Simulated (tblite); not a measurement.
Geometry relaxation of Si$_{34}$H$_{20}$

The run: geometry relaxation of Si$_{34}$H$_{20}$. Method and program: GFN1-xTB geometry optimisation, gas phase (tblite 0.8.0).

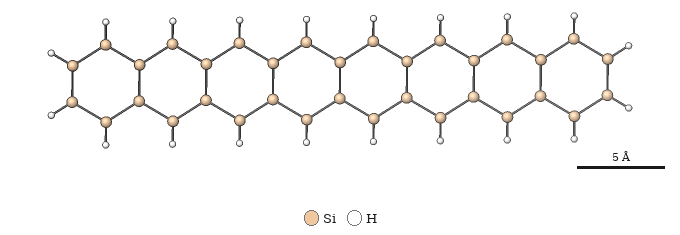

Figure 1. The starting structure (ball-and-stick view, seen at an oblique angle). Bond lengths as drawn: H–Si 1.43 to 1.44 Å and Si–Si 2.27 to 2.29 Å.

The input:
```
{"job": {"kind": "relax", "xc": "GFN1-xTB", "basis": "xTB"}, "charge": 0, "multiplicity": 1}
Si     3.876300     1.115800    -0.226600
Si     1.932500     2.237800     0.218100
Si     0.005200     1.115300    -0.224000
Si    -0.000700    -1.113200     0.218800
Si     1.934700    -2.236400    -0.221600
Si     3.868100    -1.118100     0.222400
Si   -11.614100     1.119300    -0.228300
Si   -13.546500     2.237900     0.226500
Si   -15.482900     1.115500    -0.225400
Si   -15.488400    -1.118400     0.226600
Si   -13.552000    -2.236400    -0.227100
Si   -11.616700    -1.119600     0.225000
Si    15.482200     1.118300    -0.220000
Si    13.552100     2.234600     0.222300
Si    11.612000     1.122700    -0.224800
Si    11.612300    -1.117000     0.231300
Si    13.550300    -2.233300    -0.224100
Si    15.484500    -1.121000     0.224000
Si    -3.872000     1.119400    -0.222500
Si    -5.804300     2.236100     0.227700
Si    -7.745100     1.121400    -0.223500
Si    -7.743700    -1.116100     0.224800
Si    -5.803700    -2.230600    -0.218400
Si    -3.875600    -1.121900     0.223500
Si    -1.935200     2.237800     0.225900
Si    -1.941800    -2.236100    -0.222500
Si     7.743500     1.119900    -0.225700
Si     5.806500     2.235800     0.226200
Si     5.807700    -2.234800    -0.227000
Si     7.743900    -1.117200     0.228400
Si     9.682100     2.235800     0.223900
Si     9.676600    -2.233900    -0.224800
Si    -9.679500     2.235300     0.223100
Si    -9.676400    -2.236500    -0.221300
H      1.936900     3.648600    -0.062500
H      1.936200    -3.644600     0.056300
H    -13.550700     3.646900    -0.063300
H    -16.707200     1.825900     0.056600
H    -16.707000    -1.827300    -0.059300
H    -13.554700    -3.643400     0.060400
H     16.708000     1.821100     0.063000
H     13.555800     3.641200    -0.055500
H     13.554800    -3.645800     0.055600
H     16.710700    -1.823900    -0.061000
H     -5.810800     3.648500    -0.056800
H     -5.809000    -3.645200     0.055800
H     -1.933300     3.646900    -0.059800
H     -1.936000    -3.644200     0.061500
H      5.808700     3.647200    -0.059000
H      5.809000    -3.646100     0.061200
H      9.677600     3.639500    -0.056100
H      9.685100    -3.645500     0.058900
H     -9.678900     3.646400    -0.059100
H     -9.681900    -3.648400     0.056200
```

The first line tells a small driver script what to run in tblite; the rest is the geometry in Å.

Launched with:
```bash
OMP_NUM_THREADS=8 python <driver script> task.json out
```

Output:
```
step      E/eV     max force
  0   -1965.57731    0.980
  1   -1965.82211    0.465
  2   -1965.90355    0.237
  3   -1965.92700    0.248
  4   -1966.00512    0.278
  5   -1966.05613    0.315
  6   -1966.08942    0.251
  7   -1966.10758    0.138
  8   -1966.11906    0.185
  9   -1966.14251    0.235
 10   -1966.16643    0.204
 11   -1966.18055    0.131
 12   -1966.18427    0.067
 13   -1966.18530    0.050
 14   -1966.18592    0.042
 15   -1966.18635    0.032
 16   -1966.18669    0.029
 17   -1966.18712    0.037
 18   -1966.18776    0.046
 19   -1966.18876    0.069
 20   -1966.19014    0.090
 21   -1966.19181    0.084
 22   -1966.19348    0.055
 23   -1966.19485    0.051
 24   -1966.19586    0.046
 25   -1966.19662    0.048
 26   -1966.19731    0.050
 27   -1966.19799    0.034
 28   -1966.19868    0.050
 29   -1966.19949    0.056
 30   -1966.20057    0.066
 31   -1966.20206    0.082
 32   -1966.20396    0.081
 33   -1966.20584    0.062
 34   -1966.20712    0.051
 35   -1966.20776    0.029
 36   -1966.20809    0.024
 37   -1966.20830    0.023
 38   -1966.20848    0.021
 39   -1966.20870    0.026
 40   -1966.20899    0.034
 41   -1966.20937    0.038
 42   -1966.20977    0.034
 43   -1966.21009    0.027
 44   -1966.21029    0.018
```

Trajectory as extended XYZ (Å, eV, eV/Å), 2 of the 24 frames kept, from step=0 to step=44:
```
54
Properties=species:S:1:pos:R:3:forces:R:3 step=0 energy=-1965.57731
Si    3.8763    1.1158   -0.2266   -0.0880   0.6570  -0.1670
Si    1.9325    2.2378    0.2181    0.1380  -0.7690   0.1970
Si    0.0052    1.1153   -0.2240   -0.1370   0.7230  -0.1990
Si   -0.0007   -1.1132    0.2188   -0.0480  -0.7600   0.1850
Si    1.9347   -2.2364   -0.2216   -0.0560   0.8000  -0.2170
Si    3.8681   -1.1181    0.2224    0.0920  -0.6200   0.1780
Si  -11.6141    1.1193   -0.2283   -0.0100   0.4430  -0.1810
Si  -13.5465    2.2379    0.2265   -0.4050  -0.8370   0.2390
Si  -15.4829    1.1155   -0.2254    0.7550  -0.1640  -0.2110
Si  -15.4884   -1.1184    0.2266    0.8180   0.2180   0.2300
Si  -13.5520   -2.2364   -0.2271   -0.3730   0.8720  -0.2460
Si  -11.6167   -1.1196    0.2250    0.0300  -0.4760   0.1680
Si   15.4822    1.1183   -0.2200   -0.6880  -0.2880  -0.2300
Si   13.5521    2.2346    0.2223    0.2830  -0.8620   0.2720
Si   11.6120    1.1227   -0.2248    0.0950   0.3990  -0.1860
Si   11.6123   -1.1170    0.2313    0.0200  -0.4660   0.1600
Si   13.5503   -2.2333   -0.2241    0.2960   0.7830  -0.2400
Si   15.4845   -1.1210    0.2240   -0.7130   0.2650   0.2210
Si   -3.8720    1.1194   -0.2225    0.0210   0.5390  -0.1710
Si   -5.8043    2.2361    0.2277   -0.0370  -0.7070   0.2000
Si   -7.7451    1.1214   -0.2235    0.0390   0.5400  -0.1540
Si   -7.7437   -1.1161    0.2248   -0.0060  -0.5420   0.1570
Si   -5.8037   -2.2306   -0.2184   -0.1150   0.6270  -0.2240
Si   -3.8756   -1.1219    0.2235    0.0690  -0.4380   0.2060
Si   -1.9352    2.2378    0.2259    0.0670  -0.8160   0.1850
Si   -1.9418   -2.2361   -0.2225    0.1220   0.8010  -0.2050
Si    7.7435    1.1199   -0.2257    0.0420   0.5440  -0.1460
Si    5.8065    2.2358    0.2262    0.0050  -0.7100   0.2080
Si    5.8077   -2.2348   -0.2270   -0.0470   0.7360  -0.1880
Si    7.7439   -1.1172    0.2284   -0.0180  -0.5310   0.1550
Si    9.6821    2.2358    0.2239   -0.0780  -0.8320   0.2400
Si    9.6766   -2.2339   -0.2248    0.0660   0.7090  -0.2020
Si   -9.6795    2.2353    0.2231   -0.0360  -0.7030   0.2130
Si   -9.6764   -2.2365   -0.2213   -0.0730   0.7480  -0.1980
H     1.9369    3.6486   -0.0625   -0.0050   0.4890  -0.1600
H     1.9362   -3.6446    0.0563   -0.0010  -0.5440   0.1690
H   -13.5507    3.6469   -0.0633   -0.0040   0.4910  -0.1890
H   -16.7072    1.8259    0.0566   -0.4020   0.1870   0.1600
H   -16.7070   -1.8273   -0.0593   -0.4740  -0.2240  -0.1780
H   -13.5547   -3.6434    0.0604    0.0010  -0.5370   0.1960
H    16.7080    1.8211    0.0630    0.4320   0.2080   0.1660
H    13.5558    3.6412   -0.0555    0.0030   0.5790  -0.2010
H    13.5548   -3.6458    0.0556   -0.0030  -0.4690   0.1810
H    16.7107   -1.8239   -0.0610    0.4200  -0.1980  -0.1650
H    -5.8108    3.6485   -0.0568    0.0040   0.4520  -0.1550
H    -5.8090   -3.6452    0.0558    0.0000  -0.4480   0.1510
H    -1.9333    3.6469   -0.0598   -0.0020   0.5030  -0.1630
H    -1.9360   -3.6442    0.0615    0.0030  -0.5270   0.1660
H     5.8087    3.6472   -0.0590   -0.0040   0.4650  -0.1590
H     5.8090   -3.6461    0.0612    0.0000  -0.4610   0.1570
H     9.6776    3.6395   -0.0561    0.0030   0.6270  -0.1930
H     9.6851   -3.6455    0.0589   -0.0050  -0.4720   0.1640
H    -9.6789    3.6464   -0.0591   -0.0020   0.4840  -0.1660
H    -9.6819   -3.6484    0.0562    0.0030  -0.4870   0.1660
54
Properties=species:S:1:pos:R:3:forces:R:3 step=44 energy=-1966.21029
Si    3.9186    1.1252   -0.2899    0.0110  -0.0050   0.0030
Si    1.9566    2.1557    0.2688    0.0040  -0.0100   0.0070
Si   -0.0004    1.1259   -0.2957    0.0000  -0.0150  -0.0030
Si    0.0001   -1.1242    0.2945    0.0020   0.0050   0.0000
Si    1.9560   -2.1552   -0.2747    0.0030   0.0100  -0.0020
Si    3.9190   -1.1276    0.2879    0.0050   0.0080  -0.0050
Si  -11.7762    1.1292   -0.2608    0.0010   0.0110   0.0070
Si  -13.7150    2.1934    0.3459    0.0050  -0.0070  -0.0060
Si  -15.5765    1.0911   -0.3450   -0.0020   0.0010   0.0010
Si  -15.5754   -1.0892    0.3407   -0.0080   0.0070   0.0050
Si  -13.7147   -2.1917   -0.3485    0.0070   0.0040  -0.0040
Si  -11.7751   -1.1327    0.2602    0.0130   0.0030  -0.0060
Si   15.5755    1.0880   -0.3404    0.0050   0.0030  -0.0090
Si   13.7161    2.1915    0.3501   -0.0110  -0.0010   0.0030
Si   11.7769    1.1308   -0.2583   -0.0090   0.0160   0.0020
Si   11.7752   -1.1304    0.2607   -0.0050  -0.0100   0.0010
Si   13.7137   -2.1917   -0.3476   -0.0040  -0.0020  -0.0040
Si   15.5758   -1.0921    0.3426    0.0060   0.0020   0.0090
Si   -3.9189    1.1265   -0.2861   -0.0090   0.0010  -0.0060
Si   -5.8673    2.1629    0.2916   -0.0090  -0.0040   0.0000
Si   -7.8318    1.1323   -0.2627   -0.0010  -0.0020   0.0050
Si   -7.8302   -1.1276    0.2637   -0.0140  -0.0030  -0.0020
Si   -5.8675   -2.1612   -0.2883   -0.0060   0.0060  -0.0080
Si   -3.9196   -1.1256    0.2890    0.0030   0.0070   0.0060
Si   -1.9566    2.1557    0.2716    0.0040  -0.0060   0.0080
Si   -1.9573   -2.1534   -0.2719    0.0080   0.0050  -0.0050
Si    7.8328    1.1310   -0.2638    0.0000   0.0020   0.0110
Si    5.8672    2.1620    0.2896    0.0070  -0.0100  -0.0060
Si    5.8691   -2.1618   -0.2912   -0.0020   0.0090   0.0040
Si    7.8324   -1.1288    0.2645   -0.0010  -0.0020  -0.0060
Si    9.8033    2.1501    0.2706   -0.0130  -0.0030  -0.0040
Si    9.8021   -2.1500   -0.2669   -0.0080   0.0010  -0.0010
Si   -9.8034    2.1501    0.2678    0.0030  -0.0040  -0.0010
Si   -9.7997   -2.1495   -0.2678   -0.0020   0.0010   0.0030
H     1.9592    3.5858   -0.0898    0.0010   0.0140  -0.0040
H     1.9598   -3.5852    0.0861   -0.0020  -0.0100   0.0020
H   -13.6916    3.6044   -0.0904    0.0000  -0.0110   0.0000
H   -16.8137    1.7735    0.0888    0.0020   0.0050   0.0020
H   -16.8121   -1.7747   -0.0889    0.0000  -0.0050  -0.0040
H   -13.6915   -3.6013    0.0889   -0.0030  -0.0060   0.0030
H    16.8119    1.7725    0.0900    0.0080   0.0080   0.0050
H    13.6924    3.6024   -0.0847    0.0020  -0.0030  -0.0020
H    13.6910   -3.6026    0.0869    0.0000   0.0000   0.0020
H    16.8130   -1.7740   -0.0900    0.0030  -0.0100  -0.0050
H    -5.8746    3.5925   -0.0715    0.0010   0.0060  -0.0020
H    -5.8711   -3.5898    0.0763   -0.0040  -0.0130   0.0040
H    -1.9578    3.5859   -0.0871   -0.0020   0.0140  -0.0040
H    -1.9607   -3.5837    0.0870    0.0010  -0.0110   0.0030
H     5.8740    3.5915   -0.0752    0.0000   0.0010  -0.0010
H     5.8717   -3.5908    0.0744    0.0050  -0.0040   0.0020
H     9.7981    3.5791   -0.0965    0.0070   0.0020   0.0000
H     9.7998   -3.5791    0.0990    0.0030  -0.0030   0.0010
H    -9.7981    3.5792   -0.0979   -0.0070   0.0050  -0.0010
H    -9.7994   -3.5789    0.0985    0.0010   0.0010   0.0000
```

Key numbers:

```csv
quantity,value
outcome,converged
total energy,−1966.2103 eV
HOMO,−9.74 eV
LUMO,−9.52 eV
point group,C2h
dipole moment,0.01 D
hardware,"8 CPU threads, shared host"
wall time,10 s (CPU time 13 s)
peak memory,0.17 GiB
```

Hardware used: 8 threads of Arm Neoverse V1. The machine was shared with other jobs.
